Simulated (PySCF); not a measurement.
C4H13P3Si (SMILES CC(C)(C)p1[pH]p1[SiH3])

```xyz
21

C    -1.4923   -1.1317    0.7205
C    -1.1612   -0.0841   -0.3380
C    -1.5843    1.3042    0.1481
C    -1.8764   -0.4230   -1.6488
P     0.6929    0.0273   -0.7542
P     1.4948   -1.7802    0.1309
P     1.5867    0.1186    1.2244
Si    3.5916    0.9699    0.6361
H    -0.9090   -0.9622    1.6280
H    -2.5496   -1.0730    0.9773
H    -1.2803   -2.1367    0.3532
H    -2.6627    1.3407    0.2959
H    -1.0942    1.5369    1.0936
H    -1.3079    2.0679   -0.5787
H    -1.6758    0.3355   -2.4042
H    -2.9520   -0.4739   -1.4862
H    -1.5377   -1.3854   -2.0314
H     2.7093   -1.6781   -0.5604
H     3.7742    0.9881   -0.8202
H     3.6020    2.3256    1.1821
H     4.6229    0.1303    1.2522
```

Geometry: GFN2-xTB.

Theory: PBE0/pcSseg-1, SCF density, gas phase, non-relativistic in PySCF.

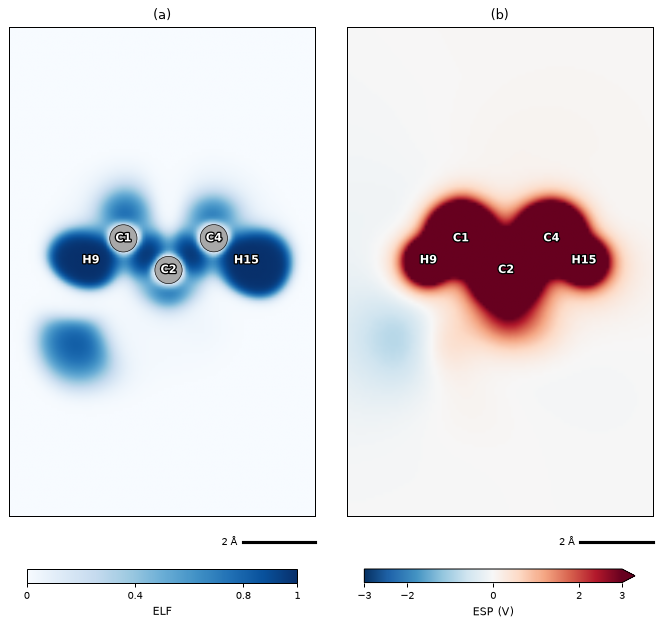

Figure 1. (a) electron localisation function; (b) electrostatic potential on the plane of atoms C2, C4 and H15. Grey discs cover the atomic cores in the ELF map.

**Describe what can be read from this map.**

- Atoms in the plane: C and H.
- C–C (1.53 Å): the ELF peaks at about 0.95 between the atoms: a covalent bond.
- C–H (1.09 Å): the ELF climbs to about 1 towards the hydrogen, as it does in any bond to H: an ordinary covalent bond to hydrogen.
- In this plane, outside the dense part of the molecule, the potential is most negative (−0.8 V) near P7, which lies off the plane.

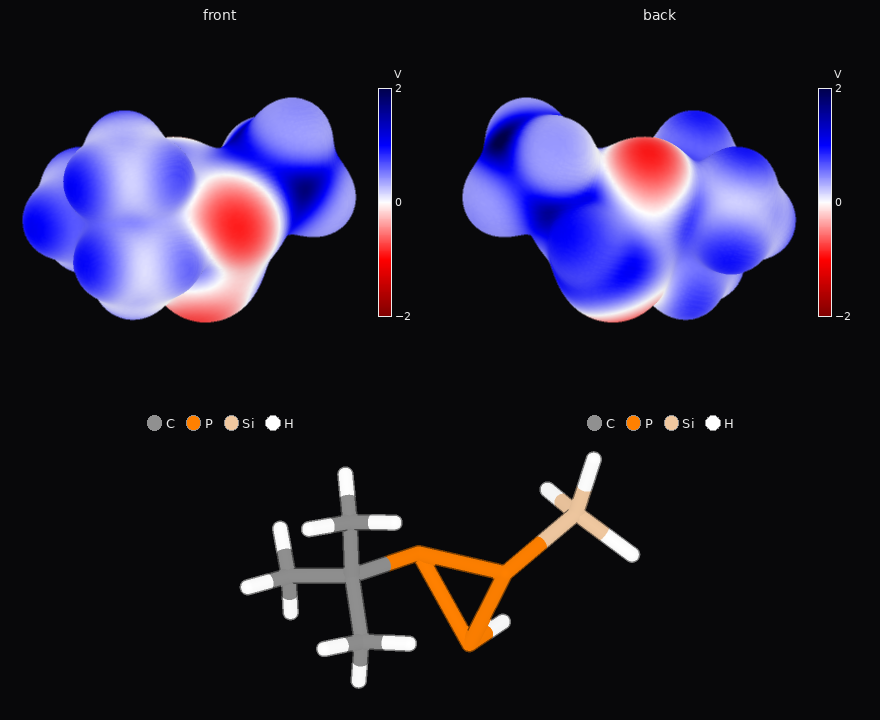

Figure 2. The electrostatic potential painted on the density surface at 0.004 e/bohr³, seen from the front and from behind; red is negative and blue positive. The bare structure is drawn below in the same view.

**Describe the electrostatic potential map.**

The most negative region (about −0.9 V, or −21 kcal/mol for a unit charge) lies over P5 and P7, the most positive (about +1.8 V, or +42 kcal/mol for a unit charge) over Si8.

The PBE0/pcSseg-1 NMR shielding run behind this (21 atoms in its input) needed 61 s of wall time on one thread of Arm Neoverse V1, with a peak memory of 1 GiB. The host was shared with other jobs, which can slow a run.
